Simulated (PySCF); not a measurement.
```xyz
2

Pa    0.0000    0.0000   -0.0977
Be    0.0000    0.0000    2.5053
```

These are results of PySCF, PBE0/ANO-RCC-VDZP, spin-free X2C-1e, Gaussian nucleus, at a bond length of 2.603 Å, not measurements.

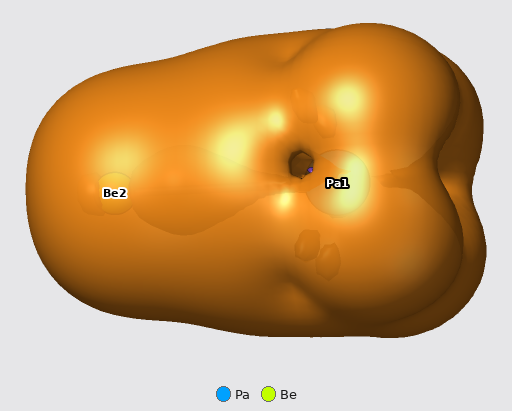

PaBe (sextet). Isosurfaces of the spin density at +0.03 (orange) and −0.03 e/Å³ (purple), seen from one side.

**Where is the unpaired spin?**

The unpaired spin (5 electrons) lies mostly on Pa1 (about 4.1) and Be2 (about 0.9), in electrons by Hirshfeld's partition.
